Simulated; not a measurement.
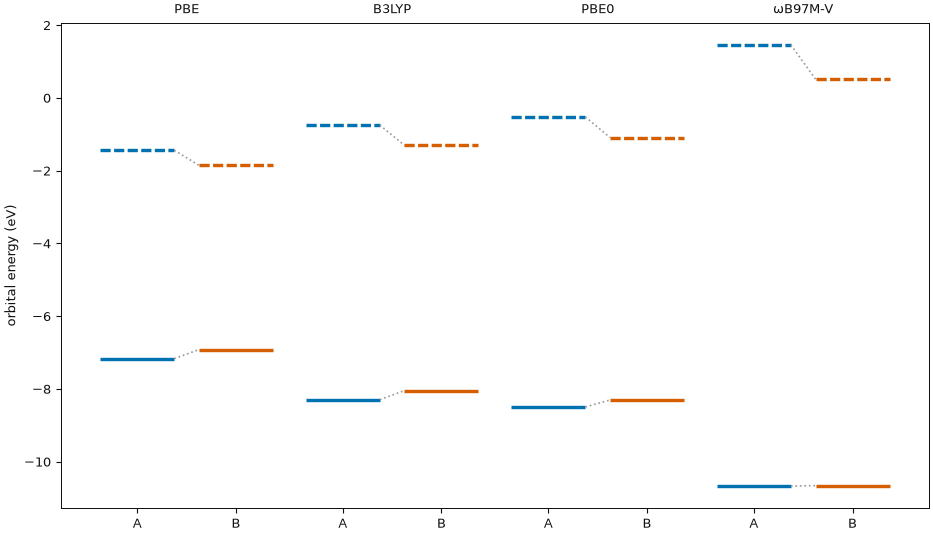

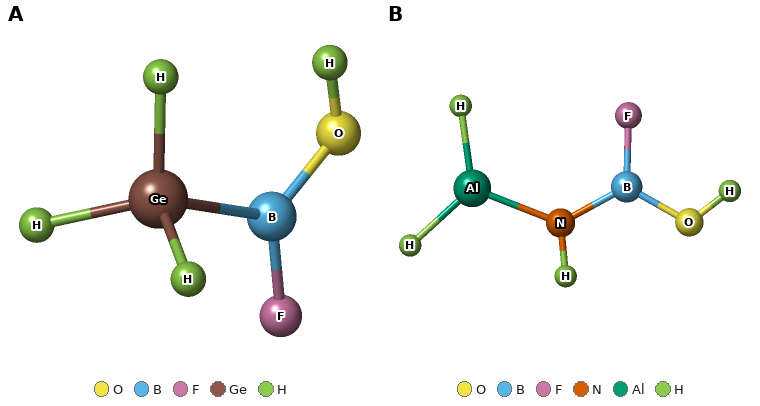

One change: A, BGeH₄OF (SMILES O[B](F)[GeH3]), becomes B, AlBNH₄OF (SMILES OB(F)[NH][AlH2]). GeH₃ on B is replaced by AlNH₃ (bound through N). HOMO (solid) and LUMO (dashed) computed in def2-TZVPP at PBE0-D4/def2-TZVP geometries, both minima by their frequencies, gas phase. Empty levels above zero depend strongly on the basis.

**What does the change do to HOMO and LUMO?**

PBE: the HOMO rises by 0.25 eV, the LUMO falls by 0.42 eV, and the separation goes from 5.73 to 5.06 eV. B3LYP: the HOMO rises by 0.25 eV, the LUMO falls by 0.56 eV, and the separation goes from 7.55 to 6.74 eV. PBE0: the HOMO rises by 0.19 eV, the LUMO falls by 0.57 eV, and the separation goes from 7.97 to 7.22 eV. ωB97M-V: the HOMO hardly moves, the LUMO falls by 0.94 eV, and the separation goes from 12.13 to 11.17 eV.

**Do the functionals agree on the effect?**

They agree on the direction for both levels; the HOMO shift lies between 0.01 and 0.25 eV and the LUMO shift between −0.94 and −0.42 eV, while the separations themselves differ by up to 6.4 eV between functionals.

Caveats: one conformer of each flexible molecule.
